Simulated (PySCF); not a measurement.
# C₂H₃F₂GeN: core binding energies at several levels of theory, part 2 of 3

PySCF 2.14.0. Atoms count from 0. Earlier steps stand in the parts before.

## 6. X-ray photoelectron lines: PBE, X2C

The job: settings as JSON, then the geometry in Å.

```
{"job": {"kind": "xps", "xc": "PBE"}, "charge": 0, "multiplicity": 1}
C      2.182490     1.265054    -0.151317
C      1.254808     0.512548     0.066773
Ge    -0.196919    -0.629613     0.398609
N     -1.616976    -0.222757    -0.604905
F      0.229433    -2.272323     0.105824
F     -0.527777    -0.635858     2.096879
H      3.006506     1.930034    -0.344824
H     -1.795393     0.766252    -0.746625
H     -2.478010    -0.730020    -0.427750
```

Level: delta-SCF UKS PBE, pcX-2 on the ionised atom, pcseg-1 elsewhere, spin-free X2C.

Log:

```text
ground state, core basis on atom 0 (C), 143 functions
  cycle   1  E = -2425.82056503  |g| = 9.02e-01
  cycle   2  E = -2425.40233717  |g| = 1.78e+00
  cycle   3  E = -2425.97145319  |g| = 2.39e-01
  cycle   4  E = -2425.98140625  |g| = 1.16e-01
  cycle   5  E = -2425.98330161  |g| = 7.39e-02
  cycle   6  E = -2425.98465701  |g| = 1.56e-02
  cycle   7  E = -2425.98470999  |g| = 3.87e-03
  cycle   8  E = -2425.98471782  |g| = 7.39e-04
  cycle   9  E = -2425.98471212  |g| = 4.19e-04
  E(ground) = -2425.98823683 Eh
hole in C 1s of atom 0
  cycle   1  E = -2414.73990399  |g| = 1.52e+00
  cycle   2  E = -2409.36675897  |g| = 2.96e+00
  cycle   3  E = -2414.41903087  |g| = 1.34e+00
  cycle   4  E = -2414.92324167  |g| = 8.75e-01
  cycle   5  E = -2415.22085379  |g| = 4.29e-01
  cycle   6  E = -2415.29215037  |g| = 1.39e-01
  cycle   7  E = -2415.30465138  |g| = 3.95e-02
  cycle   8  E = -2415.30452441  |g| = 4.22e-02
  cycle   9  E = -2415.30533689  |g| = 9.09e-03
  cycle  10  E = -2415.30538197  |g| = 2.07e-03
  cycle  11  E = -2415.30538787  |g| = 9.18e-04
  cycle  12  E = -2415.30538936  |g| = 1.26e-03
  cycle  13  E = -2415.30539026  |g| = 2.21e-04
  E(ion) = -2415.30891797 Eh   <S^2> = 0.7856   hole on atom = 1.000   binding energy = 290.599 eV
ground state, core basis on atom 1 (C), 143 functions
  cycle   1  E = -2425.98657162  |g| = 7.78e-02
  cycle   2  E = -2425.98405880  |g| = 1.03e-01
  cycle   3  E = -2425.98500977  |g| = 8.33e-02
  cycle   4  E = -2425.98679796  |g| = 7.92e-03
  cycle   5  E = -2425.98681508  |g| = 1.27e-03
  cycle   6  E = -2425.98681215  |g| = 3.96e-04
  E(ground) = -2425.99031402 Eh
hole in C 1s of atom 1
  cycle   1  E = -2414.74990299  |g| = 1.53e+00
  cycle   2  E = -2411.64826701  |g| = 2.56e+00
  cycle   3  E = -2414.83301281  |g| = 9.76e-01
  cycle   4  E = -2415.16702665  |g| = 5.86e-01
  cycle   5  E = -2415.24750658  |g| = 3.73e-01
  cycle   6  E = -2415.30718117  |g| = 1.20e-01
  cycle   7  E = -2415.31552863  |g| = 2.26e-02
  cycle   8  E = -2415.31566013  |g| = 1.86e-02
  cycle   9  E = -2415.31579590  |g| = 3.45e-03
  cycle  10  E = -2415.31581107  |g| = 1.78e-03
  cycle  11  E = -2415.31581154  |g| = 1.70e-03
  cycle  12  E = -2415.31581236  |g| = 5.90e-04
  cycle  13  E = -2415.31581327  |g| = 6.78e-05
  E(ion) = -2415.31931324 Eh   <S^2> = 0.7838   hole on atom = 1.000   binding energy = 290.373 eV
ground state, core basis on atom 3 (N), 143 functions
  cycle   1  E = -2425.99617770  |g| = 9.34e-02
  cycle   2  E = -2425.99494570  |g| = 7.67e-02
  cycle   3  E = -2425.99337571  |g| = 1.08e-01
  cycle   4  E = -2425.99623020  |g| = 2.58e-02
  cycle   5  E = -2425.99639649  |g| = 4.02e-03
  cycle   6  E = -2425.99640046  |g| = 9.44e-04
  cycle   7  E = -2425.99640156  |g| = 3.18e-04
  E(ground) = -2426.00018591 Eh
hole in N 1s of atom 3
  cycle   1  E = -2410.42647445  |g| = 1.88e+00
  cycle   2  E = -2407.89006262  |g| = 2.78e+00
  cycle   3  E = -2410.86669806  |g| = 6.55e-01
  cycle   4  E = -2410.94137731  |g| = 5.74e-01
  cycle   5  E = -2411.03422836  |g| = 4.09e-01
  cycle   6  E = -2411.11978997  |g| = 9.51e-02
  cycle   7  E = -2411.12342791  |g| = 3.50e-02
  cycle   8  E = -2411.12381926  |g| = 1.51e-02
  cycle   9  E = -2411.12391941  |g| = 2.80e-03
  cycle  10  E = -2411.12392094  |g| = 2.32e-03
  cycle  11  E = -2411.12392377  |g| = 4.32e-04
  E(ion) = -2411.12772620 Eh   <S^2> = 0.7588   hole on atom = 1.000   binding energy = 404.700 eV
ground state, core basis on atom 4 (F), 143 functions
  cycle   1  E = -2426.03295536  |g| = 1.42e-01
  cycle   2  E = -2426.03141134  |g| = 1.09e-01
  cycle   3  E = -2426.03131103  |g| = 1.10e-01
  cycle   4  E = -2426.03326082  |g| = 2.36e-02
  cycle   5  E = -2426.03339232  |g| = 6.42e-03
  cycle   6  E = -2426.03339962  |g| = 9.96e-04
  cycle   7  E = -2426.03339699  |g| = 3.75e-04
  E(ground) = -2426.03586844 Eh
hole in F 1s of atom 4
  cycle   1  E = -2399.73318416  |g| = 2.62e+00
  cycle   2  E = -2399.25281347  |g| = 2.44e+00
  cycle   3  E = -2400.40066793  |g| = 7.13e-01
  cycle   4  E = -2400.27037132  |g| = 8.14e-01
  cycle   5  E = -2400.62837664  |g| = 2.18e-01
  cycle   6  E = -2400.65228062  |g| = 6.44e-02
  cycle   7  E = -2400.65374037  |g| = 3.15e-02
  cycle   8  E = -2400.65420187  |g| = 5.63e-03
  cycle   9  E = -2400.65420890  |g| = 3.76e-03
  cycle  10  E = -2400.65421463  |g| = 9.39e-04
  cycle  11  E = -2400.65421395  |g| = 2.04e-04
  E(ion) = -2400.65615220 Eh   <S^2> = 0.7543   hole on atom = 1.000   binding energy = 690.617 eV
```

Wall time 26 s (1 thread of Arm Neoverse N1, shared host); peak memory 0.45 GiB.

Binding energies by hole, beside the orbital energy of the ground state; the difference holds orbital relaxation and, for a density functional, its self-interaction error:

```tsv
hole	stands for	environment	ΔSCF (eV)	−ε (eV)	⟨S²⟩
C1s on C0	C0	terminal alkyne carbon	290.60	270.1	0.786
C1s on C1	C1	alkyne carbon	290.37	269.9	0.784
N1s on N3	N3	nitrogen bonded to Ge, 2 H	404.70	381.3	0.759
F1s on F4	F4, F5	fluorine bonded to Ge	690.62	660.0	0.754
```

Each hole run stands for the others of its class of like atoms.

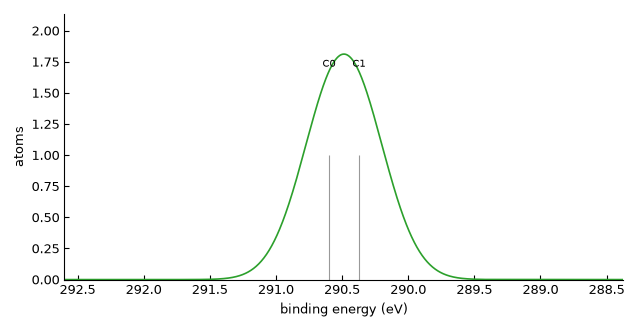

The C1s photoelectron lines, weighted by the number of atoms. Lines are broadened to a width of 0.60 eV (Gaussian).

## 7. Core-electron binding energies: HF, X2C

Settings changed since step 6:

```diff
@@ -1,2 +1,2 @@
-{"job": {"kind": "xps", "xc": "PBE"}, "charge": 0, "multiplicity": 1}
+{"job": {"kind": "xps", "xc": "HF"}, "charge": 0, "multiplicity": 1}
 C      2.182490     1.265054    -0.151317
```

Method: delta-SCF UKS HF, pcX-2 on the ionised atom, pcseg-1 elsewhere, spin-free X2C.

Log:

```text
ground state, core basis on atom 0 (C), 143 functions
  cycle   1  E = -2423.19856075  |g| = 6.84e-01
  cycle   2  E = -2423.28047064  |g| = 4.12e-01
  cycle   3  E = -2423.30794510  |g| = 6.38e-02
  cycle   4  E = -2423.30924400  |g| = 1.70e-02
  cycle   5  E = -2423.30933280  |g| = 7.57e-03
  cycle   6  E = -2423.30934943  |g| = 1.79e-03
  cycle   7  E = -2423.30935134  |g| = 6.82e-04
  cycle   8  E = -2423.30935157  |g| = 2.40e-04
  E(ground) = -2423.30935157 Eh
hole in C 1s of atom 0
  cycle   1  E = -2412.02335056  |g| = 1.48e+00
  cycle   2  E = -2412.25267580  |g| = 9.75e-01
  cycle   3  E = -2412.56523615  |g| = 2.23e-01
  cycle   4  E = -2412.58704095  |g| = 5.66e-02
  cycle   5  E = -2412.58965808  |g| = 2.98e-02
  cycle   6  E = -2412.59170829  |g| = 2.81e-02
  cycle   7  E = -2412.59458437  |g| = 2.66e-02
  cycle   8  E = -2412.60192074  |g| = 2.12e-02
  cycle   9  E = -2412.60487670  |g| = 1.44e-02
  cycle  10  E = -2412.60516221  |g| = 8.71e-03
  cycle  11  E = -2412.60551544  |g| = 1.61e-03
  cycle  12  E = -2412.60551296  |g| = 1.49e-03
  cycle  13  E = -2412.60552263  |g| = 4.14e-04
  E(ion) = -2412.60552263 Eh   <S^2> = 1.3145   hole on atom = 1.000   binding energy = 291.266 eV
ground state, core basis on atom 1 (C), 143 functions
  cycle   1  E = -2423.31338988  |g| = 2.97e-02
  cycle   2  E = -2423.31349195  |g| = 9.98e-03
  cycle   3  E = -2423.31350859  |g| = 6.16e-03
  cycle   4  E = -2423.31351758  |g| = 3.23e-04
  E(ground) = -2423.31351758 Eh
hole in C 1s of atom 1
  cycle   1  E = -2412.04863884  |g| = 1.49e+00
  cycle   2  E = -2412.26824548  |g| = 9.84e-01
  cycle   3  E = -2412.59130433  |g| = 2.20e-01
  cycle   4  E = -2412.61192167  |g| = 4.98e-02
  cycle   5  E = -2412.61404915  |g| = 2.69e-02
  cycle   6  E = -2412.61609050  |g| = 2.48e-02
  cycle   7  E = -2412.61854902  |g| = 2.28e-02
  cycle   8  E = -2412.62406865  |g| = 1.72e-02
  cycle   9  E = -2412.62589123  |g| = 7.95e-03
  cycle  10  E = -2412.62578218  |g| = 7.37e-03
  cycle  11  E = -2412.62602196  |g| = 8.46e-04
  cycle  12  E = -2412.62602403  |g| = 2.93e-04
  E(ion) = -2412.62602403 Eh   <S^2> = 1.2081   hole on atom = 1.000   binding energy = 290.822 eV
ground state, core basis on atom 3 (N), 143 functions
  cycle   1  E = -2423.32285281  |g| = 3.78e-02
  cycle   2  E = -2423.32303507  |g| = 1.04e-02
  cycle   3  E = -2423.32305444  |g| = 5.98e-03
  cycle   4  E = -2423.32306321  |g| = 9.80e-04
  cycle   5  E = -2423.32306353  |g| = 3.02e-04
  E(ground) = -2423.32306353 Eh
hole in N 1s of atom 3
  cycle   1  E = -2407.73187171  |g| = 1.84e+00
  cycle   2  E = -2408.15480835  |g| = 1.01e+00
  cycle   3  E = -2408.41849663  |g| = 1.07e-01
  cycle   4  E = -2408.42241842  |g| = 2.75e-02
  cycle   5  E = -2408.42289036  |g| = 1.63e-02
  cycle   6  E = -2408.42320764  |g| = 6.99e-03
  cycle   7  E = -2408.42328577  |g| = 2.98e-03
  cycle   8  E = -2408.42329460  |g| = 1.18e-03
  cycle   9  E = -2408.42329648  |g| = 3.29e-04
  E(ion) = -2408.42329648 Eh   <S^2> = 0.7764   hole on atom = 1.000   binding energy = 405.443 eV
ground state, core basis on atom 4 (F), 143 functions
  cycle   1  E = -2423.36058389  |g| = 4.71e-02
  cycle   2  E = -2423.36076027  |g| = 1.58e-02
  cycle   3  E = -2423.36080024  |g| = 6.01e-03
  cycle   4  E = -2423.36080688  |g| = 6.67e-04
  cycle   5  E = -2423.36080701  |g| = 3.16e-04
  E(ground) = -2423.36080701 Eh
hole in F 1s of atom 4
  cycle   1  E = -2397.06198979  |g| = 2.56e+00
  cycle   2  E = -2397.73721789  |g| = 1.18e+00
  cycle   3  E = -2397.96060992  |g| = 7.83e-02
  cycle   4  E = -2397.96220355  |g| = 2.35e-02
  cycle   5  E = -2397.96243595  |g| = 1.28e-02
  cycle   6  E = -2397.96253412  |g| = 3.90e-03
  cycle   7  E = -2397.96254558  |g| = 1.44e-03
  cycle   8  E = -2397.96254712  |g| = 5.19e-04
  cycle   9  E = -2397.96254768  |g| = 2.78e-04
  E(ion) = -2397.96254768 Eh   <S^2> = 0.7611   hole on atom = 1.000   binding energy = 691.122 eV
```

Wall time 41 s (1 thread of Arm Neoverse N1, shared host); peak memory 0.54 GiB.

The holes in one table. −ε is the ground-state orbital energy:

```tsv
hole	stands for	environment	ΔSCF (eV)	−ε (eV)	⟨S²⟩
C1s on C0	C0	terminal alkyne carbon	291.27 (doubtful)	307.1	1.315
C1s on C1	C1	alkyne carbon	290.82 (doubtful)	306.5	1.208
N1s on N3	N3	nitrogen bonded to Ge, 2 H	405.44	424.3	0.776
F1s on F4	F4, F5	fluorine bonded to Ge	691.12	715.6	0.761
```

Each hole run stands for the others of its class of like atoms.

Doubtful: the ion did not converge, its hole moved, or its ⟨S²⟩ is well above 0.75.

## 8. Core-electron binding energies: SCAN, X2C

Settings changed since step 7:

```diff
@@ -1,2 +1,2 @@
-{"job": {"kind": "xps", "xc": "HF"}, "charge": 0, "multiplicity": 1}
+{"job": {"kind": "xps", "basis": "pcX-1"}, "charge": 0, "multiplicity": 1}
 C      2.182490     1.265054    -0.151317
```

Method: delta-SCF UKS SCAN, pcX-1 on the ionised atom, pcseg-1 elsewhere, spin-free X2C.

Log:

```text
ground state, core basis on atom 0 (C), 122 functions
  cycle   1  E = -2426.33407833  |g| = 8.70e-01
  cycle   2  E = -2426.06305213  |g| = 1.53e+00
  cycle   3  E = -2426.47277649  |g| = 1.93e-01
  cycle   4  E = -2426.48027085  |g| = 5.81e-02
  cycle   5  E = -2426.48057378  |g| = 4.33e-02
  cycle   6  E = -2426.48102799  |g| = 1.33e-02
  cycle   7  E = -2426.48107201  |g| = 3.17e-03
  cycle   8  E = -2426.48107610  |g| = 7.40e-04
  cycle   9  E = -2426.48107762  |g| = 4.92e-04
  E(ground) = -2426.60860932 Eh
hole in C 1s of atom 0
  cycle   1  E = -2415.19806575  |g| = 1.50e+00
  cycle   2  E = -2411.33953425  |g| = 2.69e+00
  cycle   3  E = -2415.18430202  |g| = 1.09e+00
  cycle   4  E = -2415.49563922  |g| = 7.48e-01
  cycle   5  E = -2415.69935224  |g| = 3.75e-01
  cycle   6  E = -2415.76157053  |g| = 8.80e-02
  cycle   7  E = -2415.76553564  |g| = 3.98e-02
  cycle   8  E = -2415.76646131  |g| = 2.24e-02
  cycle   9  E = -2415.76691839  |g| = 1.14e-02
  cycle  10  E = -2415.76713479  |g| = 7.44e-03
  cycle  11  E = -2415.76726140  |g| = 7.44e-03
  cycle  12  E = -2415.76731683  |g| = 2.56e-03
  cycle  13  E = -2415.76732454  |g| = 9.34e-04
  cycle  14  E = -2415.76732515  |g| = 1.40e-04
  E(ion) = -2415.89444341 Eh   <S^2> = 0.8654   hole on atom = 1.000   binding energy = 291.547 eV
ground state, core basis on atom 1 (C), 122 functions
  cycle   1  E = -2426.47885088  |g| = 6.55e-02
  cycle   2  E = -2426.47072149  |g| = 1.85e-01
  cycle   3  E = -2426.47984307  |g| = 8.87e-03
  cycle   4  E = -2426.47986014  |g| = 4.37e-03
  cycle   5  E = -2426.47986275  |g| = 1.45e-03
  cycle   6  E = -2426.47986617  |g| = 3.60e-04
  E(ground) = -2426.60742058 Eh
hole in C 1s of atom 1
  cycle   1  E = -2415.20602086  |g| = 1.51e+00
  cycle   2  E = -2412.65310727  |g| = 2.28e+00
  cycle   3  E = -2415.33047561  |g| = 9.29e-01
  cycle   4  E = -2415.68151162  |g| = 4.56e-01
  cycle   5  E = -2415.72818688  |g| = 3.05e-01
  cycle   6  E = -2415.77145724  |g| = 8.60e-02
  cycle   7  E = -2415.77561777  |g| = 1.90e-02
  cycle   8  E = -2415.77609619  |g| = 1.20e-02
  cycle   9  E = -2415.77635682  |g| = 1.08e-02
  cycle  10  E = -2415.77654807  |g| = 5.37e-03
  cycle  11  E = -2415.77659394  |g| = 2.63e-03
  cycle  12  E = -2415.77659817  |g| = 2.67e-03
  cycle  13  E = -2415.77660072  |g| = 6.80e-04
  cycle  14  E = -2415.77660088  |g| = 1.26e-04
  E(ion) = -2415.90360853 Eh   <S^2> = 0.8568   hole on atom = 1.000   binding energy = 291.266 eV
ground state, core basis on atom 3 (N), 122 functions
  cycle   1  E = -2426.47809680  |g| = 5.12e-02
  cycle   2  E = -2426.47491644  |g| = 1.21e-01
  cycle   3  E = -2426.47852794  |g| = 2.17e-02
  cycle   4  E = -2426.47864360  |g| = 7.95e-03
  cycle   5  E = -2426.47865720  |g| = 2.32e-03
  cycle   6  E = -2426.47865949  |g| = 4.76e-04
  E(ground) = -2426.60404467 Eh
hole in N 1s of atom 3
  cycle   1  E = -2410.87522023  |g| = 1.85e+00
  cycle   2  E = -2410.13346303  |g| = 2.08e+00
  cycle   3  E = -2411.43751973  |g| = 5.61e-01
  cycle   4  E = -2411.41879921  |g| = 5.50e-01
  cycle   5  E = -2411.55763896  |g| = 1.47e-01
  cycle   6  E = -2411.56771315  |g| = 6.52e-02
  cycle   7  E = -2411.56937309  |g| = 2.01e-02
  cycle   8  E = -2411.56958159  |g| = 3.67e-03
  cycle   9  E = -2411.56959009  |g| = 1.93e-03
  cycle  10  E = -2411.56958893  |g| = 1.58e-03
  cycle  11  E = -2411.56958832  |g| = 2.69e-04
  E(ion) = -2411.69521396 Eh   <S^2> = 0.7647   hole on atom = 1.000   binding energy = 405.690 eV
ground state, core basis on atom 4 (F), 122 functions
  cycle   1  E = -2426.47786998  |g| = 4.73e-02
  cycle   2  E = -2426.47739984  |g| = 5.79e-02
  cycle   3  E = -2426.47804185  |g| = 1.59e-02
  cycle   4  E = -2426.47808638  |g| = 7.10e-03
  cycle   5  E = -2426.47809098  |g| = 8.64e-04
  cycle   6  E = -2426.47809468  |g| = 6.69e-04
  cycle   7  E = -2426.47809328  |g| = 1.37e-04
  E(ground) = -2426.60693588 Eh
hole in F 1s of atom 4
  cycle   1  E = -2400.15052063  |g| = 2.58e+00
  cycle   2  E = -2399.95881963  |g| = 2.15e+00
  cycle   3  E = -2400.86676638  |g| = 5.89e-01
  cycle   4  E = -2400.79479133  |g| = 6.50e-01
  cycle   5  E = -2401.02858894  |g| = 1.36e-01
  cycle   6  E = -2401.03801915  |g| = 4.57e-02
  cycle   7  E = -2401.03877247  |g| = 1.88e-02
  cycle   8  E = -2401.03892800  |g| = 5.03e-03
  cycle   9  E = -2401.03893842  |g| = 2.73e-03
  cycle  10  E = -2401.03894114  |g| = 7.30e-04
  cycle  11  E = -2401.03894144  |g| = 2.13e-04
  E(ion) = -2401.17518675 Eh   <S^2> = 0.7565   hole on atom = 1.000   binding energy = 692.033 eV
```

It took 33 s on 1 thread of Arm Neoverse N1, shared host; peak memory 0.38 GiB.

Binding energies by hole, beside the orbital energy of the ground state; the difference holds orbital relaxation and, for a density functional, its self-interaction error:

```tsv
hole	stands for	environment	ΔSCF (eV)	−ε (eV)	⟨S²⟩
C1s on C0	C0	terminal alkyne carbon	291.55 (doubtful)	274.6	0.865
C1s on C1	C1	alkyne carbon	291.27 (doubtful)	274.4	0.857
N1s on N3	N3	nitrogen bonded to Ge, 2 H	405.69	386.4	0.765
F1s on F4	F4, F5	fluorine bonded to Ge	692.03	665.9	0.757
```

Each hole run stands for the others of its class of like atoms.

Doubtful: the ion did not converge, its hole moved, or its ⟨S²⟩ is well above 0.75.

## 9. X-ray photoelectron lines: SCAN, X2C

Settings changed since step 8:

```diff
@@ -1,2 +1,2 @@
-{"job": {"kind": "xps", "basis": "pcX-1"}, "charge": 0, "multiplicity": 1}
+{"job": {"kind": "xps", "basis": "def2-TZVP"}, "charge": 0, "multiplicity": 1}
 C      2.182490     1.265054    -0.151317
```

Method: delta-SCF UKS SCAN, def2-TZVP on the ionised atom, pcseg-1 elsewhere, spin-free X2C.

Log:

```text
ground state, core basis on atom 0 (C), 129 functions
  cycle   1  E = -2426.35012304  |g| = 8.76e-01
  cycle   2  E = -2426.07916472  |g| = 1.53e+00
  cycle   3  E = -2426.49225457  |g| = 1.92e-01
  cycle   4  E = -2426.49964503  |g| = 5.66e-02
  cycle   5  E = -2426.49994638  |g| = 4.15e-02
  cycle   6  E = -2426.50037188  |g| = 1.23e-02
  cycle   7  E = -2426.50040665  |g| = 3.40e-03
  cycle   8  E = -2426.50040946  |g| = 7.15e-04
  cycle   9  E = -2426.50041076  |g| = 4.83e-04
  E(ground) = -2426.62858059 Eh
hole in C 1s of atom 0
  cycle   1  E = -2415.21719411  |g| = 1.46e+00
  cycle   2  E = -2411.20782146  |g| = 2.59e+00
  cycle   3  E = -2415.15875966  |g| = 1.11e+00
  cycle   4  E = -2415.48831192  |g| = 7.49e-01
  cycle   5  E = -2415.70680301  |g| = 3.66e-01
  cycle   6  E = -2415.76753133  |g| = 8.85e-02
  cycle   7  E = -2415.77182614  |g| = 3.43e-02
  cycle   8  E = -2415.77254854  |g| = 2.16e-02
  cycle   9  E = -2415.77293503  |g| = 1.13e-02
  cycle  10  E = -2415.77316448  |g| = 7.15e-03
  cycle  11  E = -2415.77334912  |g| = 6.42e-03
  cycle  12  E = -2415.77338422  |g| = 3.68e-03
  cycle  13  E = -2415.77339722  |g| = 1.06e-03
  cycle  14  E = -2415.77339920  |g| = 2.34e-04
  E(ion) = -2415.90081246 Eh   <S^2> = 0.8623   hole on atom = 1.000   binding energy = 291.917 eV
ground state, core basis on atom 1 (C), 129 functions
  cycle   1  E = -2426.50344243  |g| = 3.66e-02
  cycle   2  E = -2426.50100640  |g| = 1.02e-01
  cycle   3  E = -2426.50376791  |g| = 7.94e-03
  cycle   4  E = -2426.50378382  |g| = 3.51e-03
  cycle   5  E = -2426.50378265  |g| = 8.93e-04
  cycle   6  E = -2426.50378472  |g| = 2.76e-04
  E(ground) = -2426.63189324 Eh
hole in C 1s of atom 1
  cycle   1  E = -2415.22985655  |g| = 1.47e+00
  cycle   2  E = -2412.73346894  |g| = 2.11e+00
  cycle   3  E = -2415.29549145  |g| = 9.73e-01
  cycle   4  E = -2415.68683226  |g| = 4.51e-01
  cycle   5  E = -2415.73253137  |g| = 3.10e-01
  cycle   6  E = -2415.78054670  |g| = 9.12e-02
  cycle   7  E = -2415.78490407  |g| = 2.03e-02
  cycle   8  E = -2415.78537306  |g| = 1.17e-02
  cycle   9  E = -2415.78562433  |g| = 1.00e-02
  cycle  10  E = -2415.78586314  |g| = 6.36e-03
  cycle  11  E = -2415.78592003  |g| = 2.88e-03
  cycle  12  E = -2415.78592974  |g| = 2.80e-03
  cycle  13  E = -2415.78593500  |g| = 1.38e-03
  cycle  14  E = -2415.78593505  |g| = 2.01e-04
  E(ion) = -2415.91319818 Eh   <S^2> = 0.8554   hole on atom = 1.000   binding energy = 291.671 eV
ground state, core basis on atom 3 (N), 129 functions
  cycle   1  E = -2426.51195962  |g| = 2.63e-02
  cycle   2  E = -2426.51146720  |g| = 4.94e-02
  cycle   3  E = -2426.51204632  |g| = 1.68e-02
  cycle   4  E = -2426.51211647  |g| = 4.08e-03
  cycle   5  E = -2426.51211585  |g| = 1.52e-03
  cycle   6  E = -2426.51211852  |g| = 4.37e-04
  E(ground) = -2426.63800988 Eh
hole in N 1s of atom 3
  cycle   1  E = -2410.90411049  |g| = 1.80e+00
  cycle   2  E = -2410.20905677  |g| = 1.89e+00
  cycle   3  E = -2411.42248908  |g| = 6.10e-01
  cycle   4  E = -2411.44187169  |g| = 5.36e-01
  cycle   5  E = -2411.57107786  |g| = 1.54e-01
  cycle   6  E = -2411.58234742  |g| = 6.45e-02
  cycle   7  E = -2411.58396705  |g| = 1.87e-02
  cycle   8  E = -2411.58414502  |g| = 3.66e-03
  cycle   9  E = -2411.58415386  |g| = 2.04e-03
  cycle  10  E = -2411.58415468  |g| = 1.67e-03
  cycle  11  E = -2411.58415647  |g| = 2.94e-04
  E(ion) = -2411.70964929 Eh   <S^2> = 0.7640   hole on atom = 1.000   binding energy = 406.221 eV
ground state, core basis on atom 4 (F), 129 functions
  cycle   1  E = -2426.53648470  |g| = 6.76e-02
  cycle   2  E = -2426.53510146  |g| = 1.13e-01
  cycle   3  E = -2426.53693822  |g| = 1.86e-02
  cycle   4  E = -2426.53698084  |g| = 9.90e-03
  cycle   5  E = -2426.53700287  |g| = 2.86e-03
  cycle   6  E = -2426.53700232  |g| = 7.62e-04
  cycle   7  E = -2426.53700034  |g| = 1.74e-04
  E(ground) = -2426.66560090 Eh
hole in F 1s of atom 4
  cycle   1  E = -2400.20003334  |g| = 2.46e+00
  cycle   2  E = -2400.04709407  |g| = 1.91e+00
  cycle   3  E = -2400.87928789  |g| = 6.32e-01
  cycle   4  E = -2400.85402347  |g| = 6.28e-01
  cycle   5  E = -2401.06623620  |g| = 1.43e-01
  cycle   6  E = -2401.07662640  |g| = 4.87e-02
  cycle   7  E = -2401.07745509  |g| = 1.95e-02
  cycle   8  E = -2401.07762055  |g| = 5.00e-03
  cycle   9  E = -2401.07762591  |g| = 2.88e-03
  cycle  10  E = -2401.07763000  |g| = 7.34e-04
  cycle  11  E = -2401.07762883  |g| = 2.14e-04
  E(ion) = -2401.21364381 Eh   <S^2> = 0.7563   hole on atom = 1.000   binding energy = 692.583 eV
```

It took 36 s on 1 thread of Arm Neoverse N1, shared host; peak memory 0.4 GiB.

Binding energies by hole, beside the orbital energy of the ground state; the difference holds orbital relaxation and, for a density functional, its self-interaction error:

```tsv
hole	stands for	environment	ΔSCF (eV)	−ε (eV)	⟨S²⟩
C1s on C0	C0	terminal alkyne carbon	291.92 (doubtful)	274.6	0.862
C1s on C1	C1	alkyne carbon	291.67 (doubtful)	274.4	0.855
N1s on N3	N3	nitrogen bonded to Ge, 2 H	406.22	386.5	0.764
F1s on F4	F4, F5	fluorine bonded to Ge	692.58	666.3	0.756
```

Each hole run stands for the others of its class of like atoms.

Doubtful: the ion did not converge, its hole moved, or its ⟨S²⟩ is well above 0.75.

(Part 2 of 3 ends here.)
